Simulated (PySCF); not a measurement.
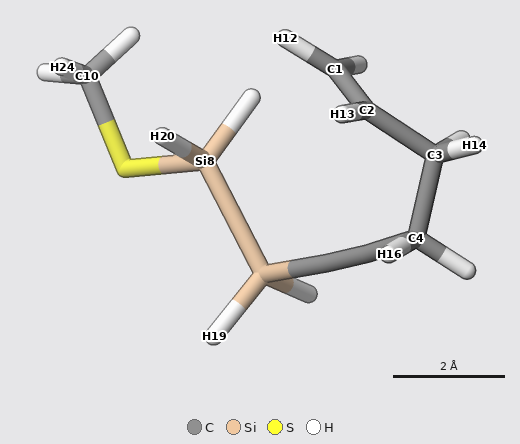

*The structure as given in the input (stick view, seen at a tilt; atoms are numbered from 1 in the order of the input).*

Bond lengths as drawn: C–C 1.21 to 1.54 Å, C–H 1.08 to 1.09 Å, C–S 1.81 Å, C–Si 1.84 Å, H–Si 1.47 Å, Si–Si 2.31 Å and S–Si 2.16 Å.

**C₇H₁₄SSi₂: NMR shielding calculation**

The run: NMR shielding calculation of C₇H₁₄SSi₂. Method and program: GIAO PBE0/6-31G* NMR shielding, non-relativistic, gas phase (PySCF 2.14.0).

The geometry comes from this level: GFN2-xTB. Figures and captions count atoms from 1; the log counts them from 0 in places.

Input file:
```
{"job": {"xc": "PBE0", "basis": "6-31G*", "kind": "nmr", "pop": false}, "charge": 0, "multiplicity": 1}
C     -1.603678     1.754836    -0.135705
C     -2.117526     1.555109    -1.334088
C     -2.989506     0.394228    -1.692251
C     -2.224243    -0.597317    -2.589192
C     -1.083513    -1.135326    -1.877497
C     -0.147462    -1.543306    -1.236581
Si     1.279459    -2.113446    -0.220716
Si     1.703573    -0.349438     1.203963
S      3.429371    -0.858884     2.394172
C      3.567201     0.648086     3.394286
H     -1.807447     1.086082     0.684083
H     -0.961520     2.591189     0.080054
H     -1.889955     2.233470    -2.146679
H     -3.872514     0.744700    -2.232989
H     -3.314349    -0.120872    -0.786424
H     -1.876157    -0.088999    -3.493380
H     -2.886486    -1.415387    -2.886929
H      0.873237    -3.348570     0.463679
H      2.384811    -2.435696    -1.132258
H      2.049550     0.934756     0.584534
H      0.666407    -0.027812     2.191933
H      2.656811     0.788694     3.969326
H      4.411625     0.510045     4.061316
H      3.740576     1.501047     2.744899
```

The first line tells a small driver script what to run in PySCF; the rest is the geometry in Å.

Machine: 1 CPU thread, shared host.

Command:
```bash
OMP_NUM_THREADS=1 python <driver script> task.json out
```

The program's output:
```
coarse grid: 21160 points
cycle   1  E = -1251.5406571209  dE =  9.130e-01  |g| = 5.001e-01  |ddm| = 4.553e+00
cycle   2  E = -1251.5395702328  dE =  1.087e-03  |g| = 5.029e-01  |ddm| = 1.291e+00
cycle   3  E = -1251.6129940919  dE = -7.342e-02  |g| = 8.511e-02  |ddm| = 6.957e-01
cycle   4  E = -1251.6139105280  dE = -9.164e-04  |g| = 6.256e-02  |ddm| = 1.212e-01
cycle   5  E = -1251.6148954948  dE = -9.850e-04  |g| = 1.232e-02  |ddm| = 6.149e-02
cycle   6  E = -1251.6149377604  dE = -4.227e-05  |g| = 2.953e-03  |ddm| = 1.676e-02
cycle   7  E = -1251.6149400120  dE = -2.252e-06  |g| = 5.387e-04  |ddm| = 3.299e-03
final grid: 189264 points
cycle   8  E = -1251.5030099022  dE = -3.045e-05  |g| = 9.021e-03  |ddm| = 3.077e-02
cycle   9  E = -1251.5030010060  dE =  8.896e-06  |g| = 1.071e-02  |ddm| = 2.149e-02
cycle  10  E = -1251.5030321009  dE = -3.109e-05  |g| = 2.099e-03  |ddm| = 1.235e-02
cycle  11  E = -1251.5030332116  dE = -1.111e-06  |g| = 4.326e-04  |ddm| = 1.992e-03
cycle  12  E = -1251.5030332588  dE = -4.720e-08  |g| = 1.212e-04  |ddm| = 5.167e-04
cycle  13  E = -1251.5030332623  dE = -3.553e-09  |g| = 3.570e-05  |ddm| = 1.311e-04
cycle  14  E = -1251.5030332626  dE = -2.938e-10  |g| = 1.514e-05  |ddm| = 5.123e-05
```

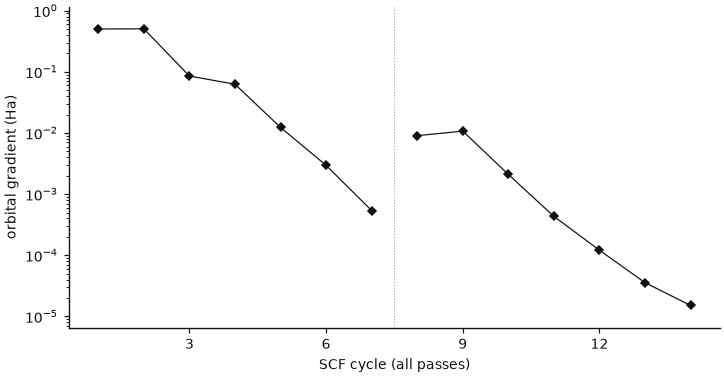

*Convergence of the self-consistent field: orbital gradient against the SCF cycle. The dotted line marks the change from a coarse to the final integration grid.*

The first 7 cycles use a coarse grid, the final grid takes over at cycle 8, and the field converges after 14 cycles in all.

```
converged SCF energy = -1251.5030332626

GIAO shielding tensors (ppm)
atom      isotropic    diamagn.    paramagn.     s11        s22        s33       span
  0 C       82.861     261.566    -178.705    -17.249     96.481    169.349    186.598
  1 C       66.615     253.913    -187.298    -40.093     70.832    169.107    209.199
  2 C      160.862     247.920     -87.059    151.990    161.571    169.024     17.033
  3 C      174.807     251.318     -76.511    161.420    179.986    183.015     21.595
  4 C       89.558     257.649    -168.091     -0.508      5.343    263.837    264.345
  5 C      126.738     271.302    -144.565     56.879     58.501    264.833    207.954
  6 Si     489.049     886.713    -397.663    475.375    493.609    498.164     22.789
  7 Si     432.941     882.930    -449.989    391.623    410.446    496.753    105.130
  8 S      757.666    1056.794    -299.127    661.720    669.671    941.608    279.888
  9 C      179.756     252.262     -72.506    169.064    170.479    199.725     30.661
 10 H       27.142      36.181      -9.040     22.513     28.492     30.419      7.906
 11 H       27.181      33.410      -6.229     23.608     27.850     30.085      6.476
 12 H       26.439      31.762      -5.323     23.935     27.289     28.094      4.159
 13 H       30.019      29.096       0.923     26.034     28.118     35.905      9.871
 14 H       30.235      31.773      -1.538     27.667     28.844     34.193      6.526
 15 H       30.220      30.183       0.037     25.867     28.893     35.899     10.032
 16 H       30.004      27.922       2.082     24.939     28.761     36.311     11.372
 17 H       27.831      30.077      -2.247     23.983     26.629     32.881      8.898
 18 H       27.857      29.796      -1.939     23.907     26.656     33.009      9.102
 19 H       27.790      34.004      -6.214     23.537     27.437     32.396      8.858
 20 H       27.752      33.944      -6.192     23.455     27.364     32.436      8.981
 21 H       30.569      30.354       0.215     25.269     28.819     37.618     12.348
 22 H       30.406      28.857       1.548     24.459     27.395     39.363     14.904
 23 H       30.543      30.324       0.219     25.253     28.714     37.662     12.409
```

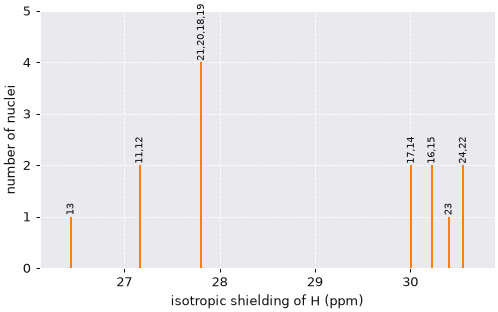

*Isotropic shieldings of the hydrogen nuclei in this fixed geometry, labelled by atom number; shielding grows to the right, so chemical shift grows to the left.*

The least shielded is H13 (26.4 ppm), the most shielded H22 (30.6 ppm).

Summary:

```json
{"quantity": "outcome", "value": "converged"}
{"quantity": "total energy", "value": "−1251.503033 hartree"}
{"quantity": "HOMO", "value": "−6.48 eV"}
{"quantity": "LUMO", "value": "−0.20 eV"}
{"quantity": "dipole moment", "value": "2.91 D"}
{"quantity": "isotropic shielding, C", "value": "66.6 to 179.8 ppm"}
{"quantity": "isotropic shielding, Si", "value": "432.9 to 489.0 ppm"}
{"quantity": "isotropic shielding, S", "value": "757.7 ppm"}
{"quantity": "isotropic shielding, H", "value": "26.4 to 30.6 ppm"}
{"quantity": "wall time", "value": "27 s"}
{"quantity": "peak memory", "value": "0.94 GiB"}
```

Hardware used: one thread of Intel Xeon 6975P-C. The machine was shared with other jobs.
